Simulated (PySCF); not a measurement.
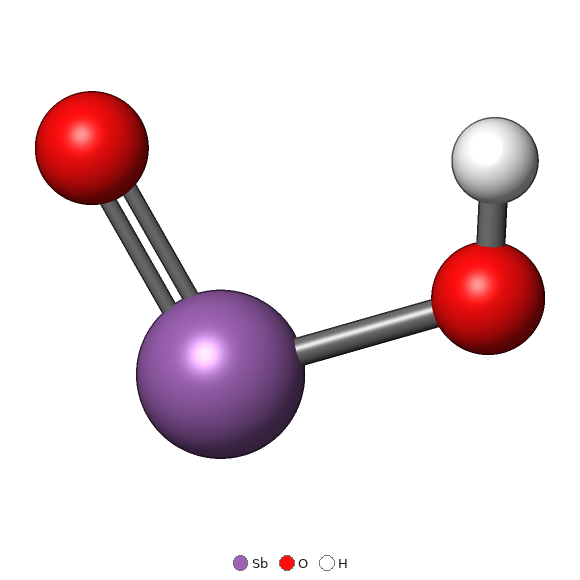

Rendered structure (ball-and-stick style). Double and triple bonds are drawn as two and three sticks.

The geometry was computed by an optimisation with PBE0/def2-TZVP with core potentials.

What is the molecular formula?

Answer. HO₂Sb, 4 atoms: 1 hydrogen, 2 oxygen and 1 antimony.

Count the bonded pairs by element.

Answer. 2 O–Sb, 1 O–H.

How many sets of symmetry-equivalent atoms are there?

Answer. 4: 1 Sb, 1 O, 1 O, 1 H.

More results for the same structure follow; atom numbers are the same in all pictures, views and colours differ.

## Thermal motion

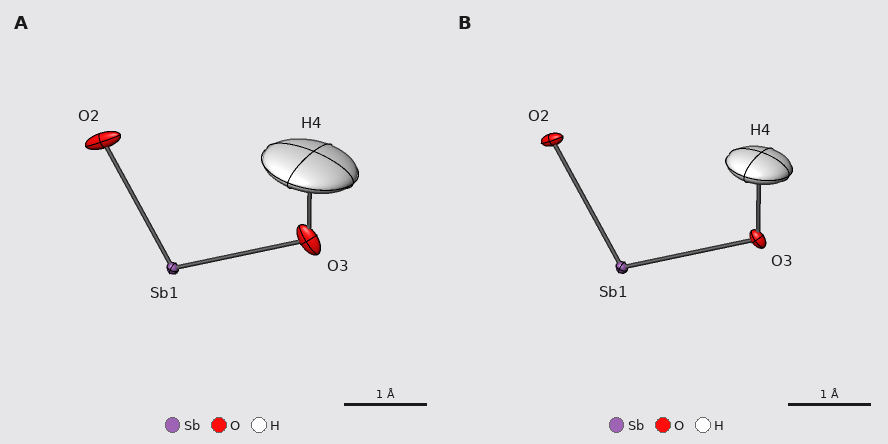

Displacement ellipsoids at the 50 % level, scaled by 1.5, from the internal vibrations of the free molecule (harmonic, no overall translation or rotation; no half-axis is drawn under 0.075 Å). Vibrations computed with RKS-based PBE0, Sb def2-TZVP with ECP28, O def2-TZVP, H def2-TZVP; scalar-relativistic core potentials; density fitting (PySCF 2.14.0). One panel is for 298 K, the other for 900 K.

Which panel is for 900 K?

Answer. A.

How much does the mean-square displacement of O2 grow, and why?

Answer. U_eq goes from 0.0018 to 0.0047 Å², a factor of 2.5. Modes below kT (626 cm⁻¹ at 900 K) grow about in proportion to T, and the lowest lies at 231 cm⁻¹; the mean-square amplitude of a mode is its zero-point value times coth(ħω/2kT), which comes close to 1 only above about 3kT.

## Vibrations

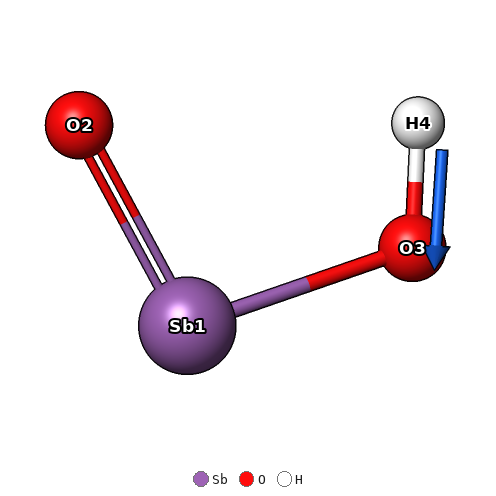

The arrows show one normal mode. Harmonic vibrations computed with RKS-based PBE0, Sb def2-TZVP with ECP28, O def2-TZVP, H def2-TZVP; scalar-relativistic core potentials; density fitting (PySCF 2.14.0) at a stationary point of the same level.

Describe the motion.

Answer. Mostly O–H stretching.

At what wavenumber does it lie?

Answer. 3816 cm⁻¹, symmetry a' in Cs, infrared intensity 78 km/mol; it is mode 6 of 6 counted from the lowest.

## Dipole moment

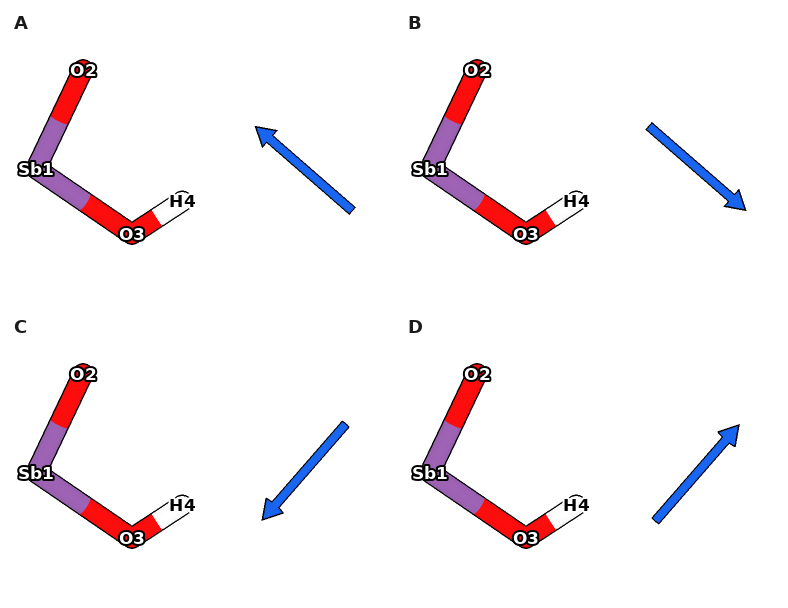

The same molecule four times, each with an arrow. Properties computed with RKS-based PBE0, Sb def2-TZVP with ECP28, O def2-TZVP, H def2-TZVP; scalar-relativistic core potentials; density fitting (PySCF 2.14.0).

Which arrow points along the dipole moment, from the negative to the positive end?

Answer. C. The dipole moment is 2.56 D; it points from the side of O2 to the side of Sb1, O3 (the outermost atoms at the two ends).

The PySCF run behind this (4 atoms in its input) took 43 s (wall time) on 4 threads of Arm Neoverse V1. The host was shared with other jobs.
